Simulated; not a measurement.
**C$_{6}$H$_{15}$ClO$_{3}$Sn (SMILES CC[O][Sn]([Cl])([O]CC)[O]CC): density, localisation and related maps**

```xyz
26

C    -1.6695    0.9010    3.7644
C    -1.0004   -0.1010    2.8573
O    -0.2929    0.6101    1.8504
Sn    0.7089   -0.3667    0.5130
Cl    2.1910   -1.8505    1.4710
O     1.6206    0.9851   -0.5298
C     2.5323    0.5916   -1.5470
C     3.0994    1.8360   -2.1828
O    -0.4582   -1.4580   -0.5975
C    -1.4982   -0.8244   -1.3294
C    -2.2508   -1.8809   -2.0995
H    -0.9256    1.5500    4.2302
H    -2.3646    1.5251    3.1993
H    -2.2254    0.3869    4.5526
H    -0.3145   -0.7335    3.4361
H    -1.7527   -0.7623    2.4060
H     2.0243   -0.0209   -2.3043
H     3.3419   -0.0173   -1.1236
H     3.6213    2.4406   -1.4387
H     2.3021    2.4407   -2.6193
H     3.8063    1.5696   -2.9728
H    -2.1819   -0.2947   -0.6519
H    -1.0855   -0.0774   -2.0215
H    -2.6794   -2.6177   -1.4174
H    -3.0610   -1.4272   -2.6761
H    -1.5819   -2.4002   -2.7886
```

Geometry: PBE0-D4/def2-TZVP; core potentials replace the inner electrons of Sn.

These are results of an electronic-structure code, RKS PBE0-D4/def2-TZVPP, not measurements.

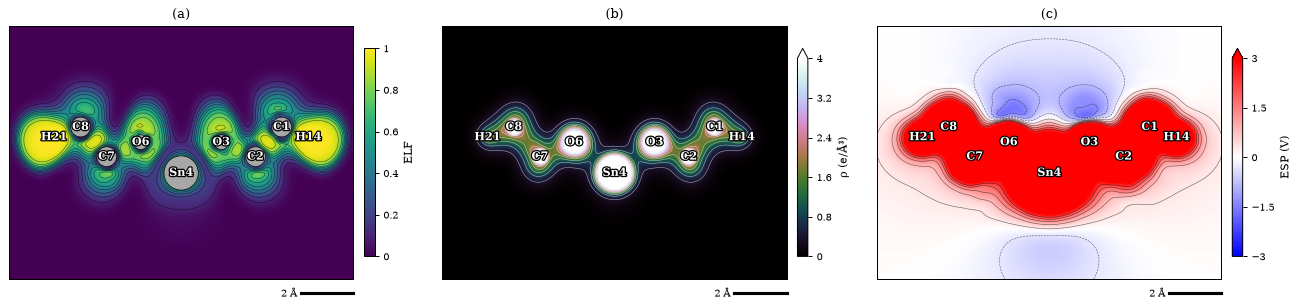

Figure 1. (a) ELF; (b) electron density; (c) molecular electrostatic potential on the plane of atoms O3, Sn4 and O6. Grey discs cover the atomic cores in the ELF map.

### Describe what can be read from this map.

- Atoms in the plane: C, O, Sn and H.
- C–O (1.42 Å): the density is about 2 e/Å³ at the midpoint, with its minimum of 1.7 e/Å³ about 0.5 Å from C; the ELF peaks at about 0.85 between the atoms: a shared but strongly polarised pair.
- C–C (1.51 Å): ρ at the midpoint is about 1.7 e/Å³; the ELF peaks at about 0.95 between the atoms (a shared electron pair).
- Sn–O (1.94 Å): the density is about 0.9 e/Å³ at the midpoint; the ELF peaks at about 0.80 in the valence shell of O, 0.6 Å from its nucleus, and drops to about 0.15 between the two atoms.
- C–H (1.09 Å): ρ is about 2 e/Å³ halfway; the ELF climbs to about 1 towards the hydrogen, as it does in any bond to H: an ordinary covalent bond to hydrogen.
- The ELF also peaks beside O3 and O6, away from the bonds: lone-pair regions.
- In this plane, outside the dense part of the molecule, the potential is most negative (−1.6 V) near O3 and O6.

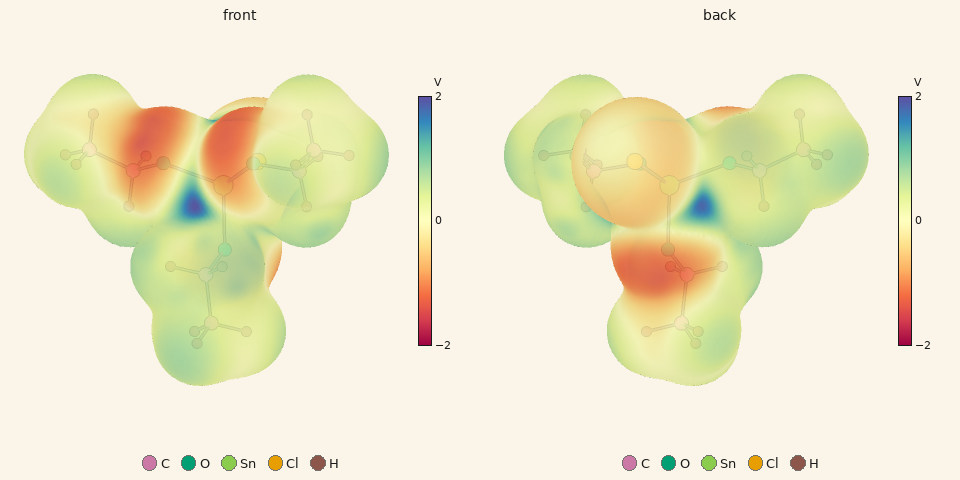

Figure 2. The molecular electrostatic potential painted on the density surface at 0.002 e/bohr³, seen from the front and from behind; red is negative and blue positive.

### Describe the electrostatic potential map.

The most negative region (about −1.3 V) lies over O3, O6 and O9, the most positive (about +1.7 V) over Sn4.

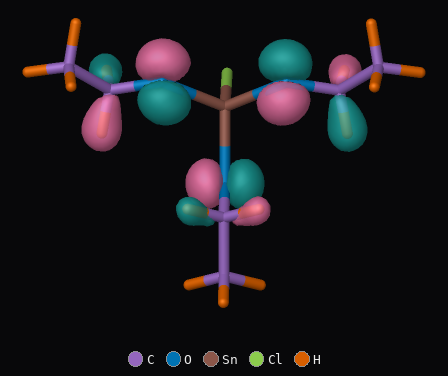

Figure 3. The HOMO−1 at ±0.15 Å⁻³ᐟ² (teal and pink are the two phases), seen across its widest extent.

### What is the character of this orbital?

Its weight (Hirshfeld) is mainly on O3 (about 25 %), O6 (about 25 %) and O9 (about 15 %). Its energy is −8.12 eV.

The PBE0-D4/def2-TZVPP single point behind this (26 atoms in its input) took 2.4 s on one NVIDIA H100 GPU, with 11 threads of AMD EPYC 7R13. The command was `dft run in.yaml --threads 11 --pin off --events-out ev --progress --plain --max-ram 174080MiB --backend cuda --devices 0, --max-vram 75GiB`. The host was shared, so the time is rough. The program was a development build.
